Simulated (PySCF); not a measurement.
**C3H3BrF2 (SMILES F/C=C(/Br)CF) at 4 levels**

Aim: a comparison of 4 runs (HF/3-21G, B3LYP/6-31G*, PBE0/def2-SVP, MP2/def2-SVP) of C3H3BrF2. The job is set up through a Python script.

The results are computed with PySCF 2.14.0.

## 1. The molecule

The species is C3H3BrF2 (9 atoms), meant as a singlet with charge 0. SMILES: `F/C=C(/Br)CF`. Geometry: relaxed at GFN2-xTB. This is one conformer, not always the lowest.

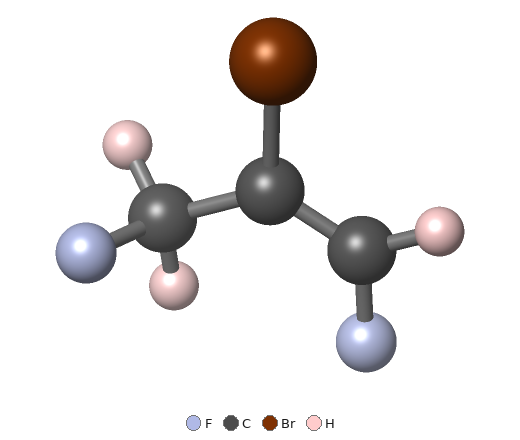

The structure, seen from a chosen angle (fluorine light blue, carbon dark grey, bromine brown, hydrogen pink).

## 2. Energy and forces at HF/3-21G (run 1)

Contents of job.py:

```python
import pyscf.grad
from pyscf import gto, scf

mol = gto.M(
    atom='''
F       -0.865060      -1.680240       0.928390
C       -0.096430      -1.389960      -0.123880
C        0.229420      -0.138940      -0.420420
Br       1.309420       0.165030      -1.944530
C       -0.180410       1.066310       0.369510
F        0.893130       1.590290       1.043590
H        0.198910      -2.264140      -0.684970
H       -0.558520       1.858230      -0.287290
H       -0.930470       0.793410       1.119590
''',
    basis='3-21g',
    spin=0,
    max_memory=1860,
    verbose=4,
    charge=0,
)

mf = scf.RHF(mol)
mf.conv_tol = 1e-10
mf.kernel()
if not mf.converged:
    mf = mf.newton().run(mf.mo_coeff, mf.mo_occ)

e_final = mf.e_tot
print(f'total energy: {e_final:.8f} hartree')
grad = mf.Gradients().kernel()
mf.analyze()
```

On the command line:

```console
OMP_NUM_THREADS=1 python job.py
```

Output:

```text
PySCF version 2.14.0

[... 91 lines left out ...]
MO #3   energy= -57.9972800647192  occ= 2
[... 13 lines left out ...]
MO #17  energy= -3.10520713087782  occ= 2
[... 13 lines left out ...]
MO #31  energy= -0.613318649427194 occ= 2
[... 13 lines left out ...]
MO #45  energy= 0.504676512691009  occ= 0
[... 13 lines left out ...]
MO #59  energy= 1.25467033954749   occ= 0
[... 13 lines left out ...]
MO #73  energy= 4.08464752052138   occ= 0
[... 85 lines left out ...]
Dipole moment(X, Y, Z, Debye): -1.46036, -1.03603, -1.29357
```

Wall time 8.4 s (1 thread of Intel Xeon at 2.50GHz (Skylake/Cascade Lake), shared host); peak memory 0.15 GiB.

## 3. Energy and forces at B3LYP/6-31G(d) (spherical functions) (run 2)

Contents of job.py:

```python
import pyscf.grad
from pyscf import gto, dft

mol = gto.M(
    atom='''
F     -1.634726    -3.175193     1.754403
C     -0.182226    -2.626644    -0.234099
C      0.433541    -0.262559    -0.794479
Br     2.474445     0.311862    -3.674629
C     -0.340925     2.015034     0.698273
F      1.687771     3.005213     1.972099
H      0.375885    -4.278605    -1.294406
H     -1.055450     3.511546    -0.542899
H     -1.758333     1.499328     2.115718
''',
    verbose=4,
    unit='bohr',
    max_memory=1860,
    charge=0,
    basis='6-31g*',
)

mf = dft.RKS(mol, xc='b3lyp')
mf.grids.level = 5
mf.conv_tol = 1e-10
mf.kernel()
if not mf.converged:
    mf = mf.newton().run(mf.mo_coeff, mf.mo_occ)

e_final = mf.e_tot
print('Final energy', e_final)
grad = mf.Gradients().kernel()
mf.analyze()
```

On the command line:

```console
OMP_NUM_THREADS=1 python job.py
```

Output:

```text
PySCF version 2.14.0

[... 109 lines left out ...]
MO #8   energy= -10.291698958745   occ= 2
[... 19 lines left out ...]
MO #28  energy= -0.502141980352631 occ= 2
[... 19 lines left out ...]
MO #48  energy= 0.323320732287438  occ= 0
[... 19 lines left out ...]
MO #68  energy= 1.01247819967657   occ= 0
[... 19 lines left out ...]
MO #88  energy= 1.97569153967027   occ= 0
[... 19 lines left out ...]
MO #108 energy= 4.96009048010714   occ= 0
[... 120 lines left out ...]
Dipole moment(X, Y, Z, Debye): -1.34043, -0.86543, -0.54137
```

Wall time 1.9 min (1 thread of Intel Xeon at 2.50GHz (Skylake/Cascade Lake), shared host); peak memory 1.1 GiB.

Run 3 isn't shown in full; the table further down has it.

## 4. Energy and forces at MP2/def2-SVP (run 4)

Contents of run.py:

```python
import pyscf.grad
from pyscf import gto, mp

mol = gto.M(
    atom=[
    ('F', (-0.865060, -1.680240, 0.928390)),
    ('C', (-0.096430, -1.389960, -0.123880)),
    ('C', (0.229420, -0.138940, -0.420420)),
    ('Br', (1.309420, 0.165030, -1.944530)),
    ('C', (-0.180410, 1.066310, 0.369510)),
    ('F', (0.893130, 1.590290, 1.043590)),
    ('H', (0.198910, -2.264140, -0.684970)),
    ('H', (-0.558520, 1.858230, -0.287290)),
    ('H', (-0.930470, 0.793410, 1.119590)),
],
    basis='def2-svp',
    verbose=4,
    max_memory=1860,
    spin=0,
)

mf = mol.RHF()
mf.conv_tol = 1e-10
mf.kernel()
if not mf.converged:
    mf = mf.newton().run(mf.mo_coeff, mf.mo_occ)

pt = mp.MP2(mf, frozen=14).run()
e_final = pt.e_tot
print('E = %.10f Eh' % e_final)
grad = pt.Gradients().kernel()
mf.analyze()
```

On the command line:

```console
OMP_NUM_THREADS=1 python run.py
```

Output:

```text
PySCF version 2.14.0

[... 105 lines left out ...]
MO #12  energy= -7.46650344530315  occ= 2
[... 20 lines left out ...]
MO #33  energy= -0.546468817123533 occ= 2
[... 20 lines left out ...]
MO #54  energy= 0.719927766394612  occ= 0
[... 20 lines left out ...]
MO #75  energy= 1.60994110041331   occ= 0
[... 20 lines left out ...]
MO #96  energy= 2.62758181427582   occ= 0
[... 20 lines left out ...]
MO #117 energy= 4.29827834853347   occ= 0
[... 129 lines left out ...]
Dipole moment(X, Y, Z, Debye): -1.44270, -0.97144, -1.04969
```

It took 83 s on 1 thread of Intel Xeon at 2.50GHz (Skylake/Cascade Lake), shared host; peak memory 1.7 GiB.

## 5. The series

```csv
run,level,integration grid,frozen core orbitals,energy (Eh),dipole moment (D) of the reference,HOMO energy (eV),LUMO energy (eV),wall time
1,HF/3-21G,–,–,-2872.518671,2.21,-10.04,3.75,8.4 s
2,B3LYP/6-31G* (spherical functions),5,–,-2889.624645,1.68,-7.04,-0.48,1.9 min
3,PBE0/def2-SVP,5,–,-2888.745020,1.70,-7.43,-0.51,2.6 min
4,MP2/def2-SVP,–,14,-2887.025223,2.03,-10.21,3.48,83 s
```

## 6. Summary of results

| quantity | value |
| --- | --- |
| run 4: total energy | -2887.02522 Eh |
| run 4: dipole moment (Hartree–Fock density) | 2.03 D |
| run 4: HOMO energy (Hartree–Fock orbitals) | -10.21 eV |
| run 4: LUMO energy (Hartree–Fock orbitals) | 3.48 eV |
| run 4: HOMO–LUMO gap (Hartree–Fock orbitals) | 13.69 eV |
| run 4: correlation energy (14 core orbitals frozen) | -991.5 mEh |
| run 4: largest force on an atom | 1.155 eV/Å |

**Reading.** Over runs 1, 2, 3 the dipole moment (its size) runs from 1.68 D (B3LYP/6-31G*) to 2.21 D (HF/3-21G). The two ends differ in method and basis. Over runs 1, 2, 3 the HOMO–LUMO gap runs from 6.56 eV (B3LYP/6-31G*) to 13.78 eV (HF/3-21G). Totals of different functionals can't be ranked against each other. All runs together took 6.1 min, the longest 2.6 min.
